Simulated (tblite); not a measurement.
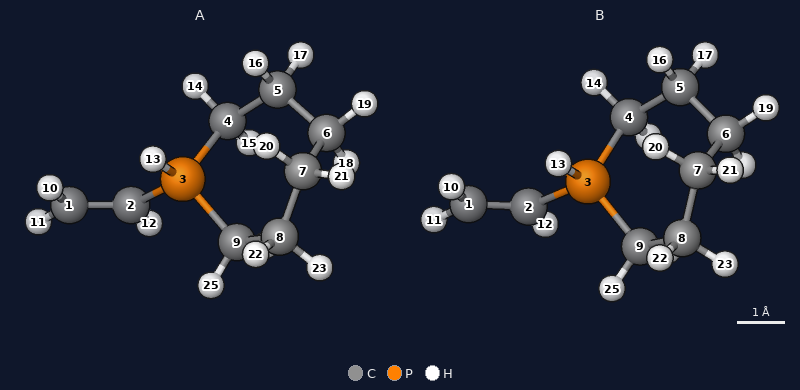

Two geometries of C8H16P (charge +1), drawn at one scale. One is the start of a relaxation, the other its converged end. The picture is a ball-and-stick view, seen at a tilt.

All numbers below come from GFN2-xTB geometry optimisation, gas phase in tblite 0.8.0. 

### Which one is relaxed?

Structure B is the relaxed one. An H atom moves most after the best rigid fit: 0.31 Å. By element the largest moves are H 0.31 Å, P 0.17 Å, C 0.12 Å. Near-neighbour distances that change, for instance: C–P 1.732 → 1.792 Å, H–P 1.404 → 1.379 Å, C–P 1.796 → 1.817 Å, C–C 1.344 → 1.326 Å. Bond angles that change, for instance: C–P–C 103.0° → 111.0°, C–P–H 112.6° → 106.5°, C–P–H 116.6° → 111.3°. Over 61 geometry steps the energy falls by 28.8 kJ/mol. Cost: 0.57 s on 1 thread of Arm Neoverse V1, with other jobs on the host.
